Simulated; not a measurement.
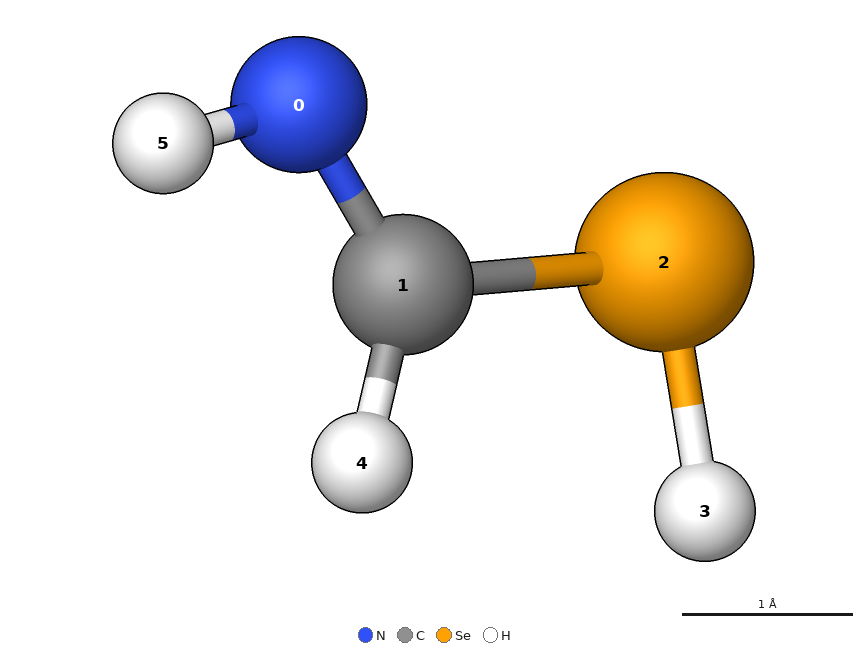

The picture shows the input geometry. Atoms are numbered from 0, in the order of the input.

Input file:

```yaml
crystal:
  periodic: [false, false, false]
  atoms:
    - {symbol: N, position_ang: [0.542552, 0.130957, 1.238374]}
    - {symbol: C, position_ang: [0.068114, 0.069161, 0.058544]}
    - {symbol: Se, position_ang: [-1.068262, -1.404583, -0.424013]}
    - {symbol: H, position_ang: [-1.273703, -0.927539, -1.816277]}
    - {symbol: H, position_ang: [0.226975, 0.792439, -0.774435]}
    - {symbol: H, position_ang: [1.130593, 0.973891, 1.348712]}
basis:
  gaussian: {orbitals: def2-TZVP}
hamiltonian: {xc: pbe0, dispersion: d4}
relax: {f_tol: 0.005, max_steps: 200}
```

It was started with:

```sh
dft run in.yaml --threads 2 --pin off --events-out ev --progress --plain --max-ram 4352MiB
```

Result (its end):

```
mean field -67914.93329026 eV, -2495.8277640218 hartree, gradient 1.3e-5 eV, S^2 0.000000; 1 other end points of the search recorded, 0 dependent functions left out
the calculation of the forces begins
reference -67914.93331391 eV, -2495.8277648911 hartree; 25, 25 occupied and 103, 103 virtual orbitals, 879 factors
Total energy: -67915.01777211 eV, -2495.8308686727 hartree
Atom 0 at     0.536902     0.133735     1.216675 Å, force     0.000819    -0.000234     0.001447 eV/Å
Atom 1 at     0.063771     0.067403     0.054376 Å, force     0.001746     0.002574     0.000703 eV/Å
Atom 2 at    -1.059397    -1.392324    -0.421471 Å, force    -0.000880    -0.001371     0.000007 eV/Å
Atom 3 at    -1.261963    -0.920867    -1.797096 Å, force    -0.000585    -0.000285    -0.000703 eV/Å
Atom 4 at     0.229143     0.784350    -0.755581 Å, force     0.000821     0.000335     0.000840 eV/Å
Atom 5 at     1.117813     0.962029     1.334002 Å, force    -0.001920    -0.001019    -0.002293 eV/Å
Dipole moment:     0.069924     0.345335    -0.416702 e Å
```

Cost: the PBE0-D4/def2-TZVP run behind this (6 atoms in its input) took 31 s of wall time on 2 threads of Arm Neoverse N1. The host was shared with other jobs. The program was a development build.
